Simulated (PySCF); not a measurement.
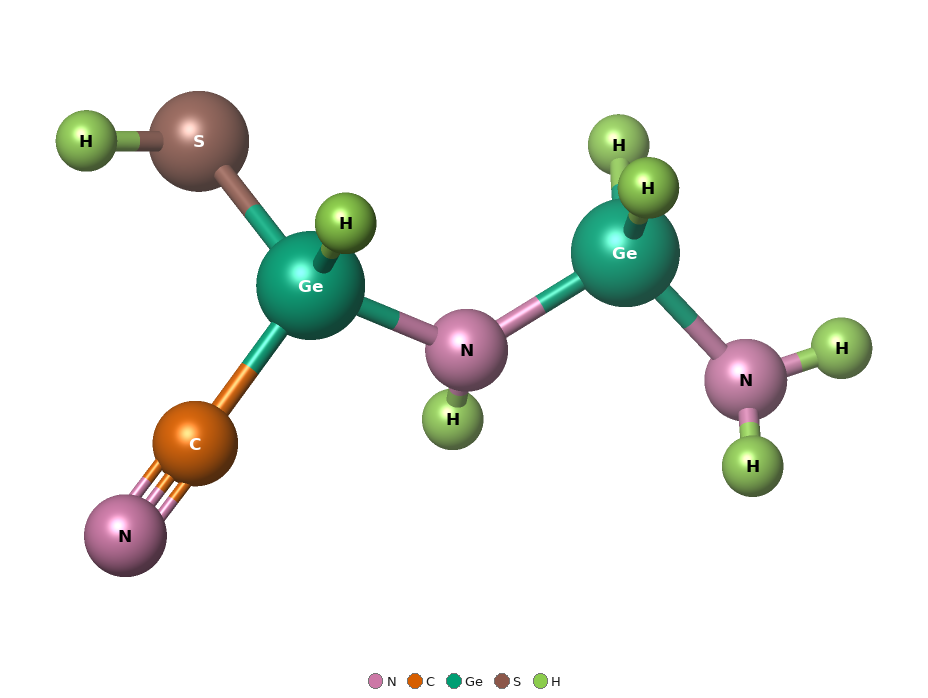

A ball-and-stick model of a molecule. Double and triple bonds are drawn as two and three sticks.

Computed geometry: GFN2-xTB optimisation. No frequency run is at hand to confirm it as a minimum.

Q: Give the formula.

A: CH7Ge2N3S, 14 atoms: 1 carbon, 7 hydrogen, 2 germanium, 3 nitrogen and 1 sulfur.

Q: Write the SMILES.

A: N#[C][Ge@H]([SH])[NH][GeH2][NH2]

Q: How many bonds of each kind are drawn?

A: 3 Ge–N, 3 Ge–H, 3 N–H, 1 C–N, 1 C–Ge, 1 Ge–S, 1 S–H.

Q: Name functional groups in it.

A: Among them: nitrile.

Q: Give the symmetry (Schoenflies symbol).

A: C1.

Time and hardware: the TDDFT PBE0/def2-SVPD run behind this (14 atoms in its input) needed 2.3 min of wall time on one thread of Intel Xeon at 2.5 GHz, with a peak memory of 1.1 GiB. The host was shared with other jobs.
